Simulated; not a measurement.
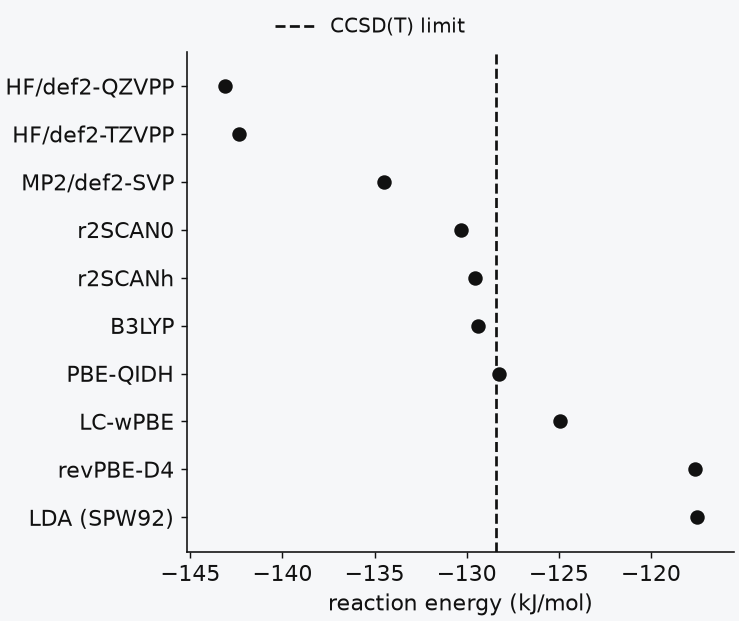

Electronic reaction energy of C₃H₉AlO (C[CH](C)[AlH][OH]) + SiNH₅ (N[SiH3]) → AlSiNH₆O ([OH][AlH][NH][SiH3]) + C₃H₈ (CCC) (SMILES in brackets) at several levels (functionals in def2-TZVPP unless a basis is named), isolated molecules at PBE0-D4 triple-zeta geometries, minima by their frequencies, no zero-point or thermal terms. The line is frozen-core CCSD(T) at the basis limit (MP2 extrapolated from triple and quadruple zeta, plus CCSD(T) less MP2 in a smaller set). PBE-QIDH holds a correlation term that converges slowly with the basis, so part of the distance to the limit is basis error. No dispersion term is added to r2SCAN0, r2SCANh, B3LYP, PBE-QIDH and LC-wPBE. The distance of MP2/def2-SVP to the limit includes basis error.

**What do zero-point energy and temperature add?**

Zero-point change 4.9 kJ/mol; at 298.15 K and 1 bar the CCSD(T) limit plus thermal terms gives an enthalpy of reaction of −125.1 and a free energy of −120.7 kJ/mol (harmonic PBE0-D4 modes, ideal gas).

**What range do the values span, the line included?**

From −143.1 kJ/mol (HF/def2-QZVPP) to −117.5 kJ/mol (LDA (SPW92)).

Known limits of this run: one conformer of each flexible molecule.
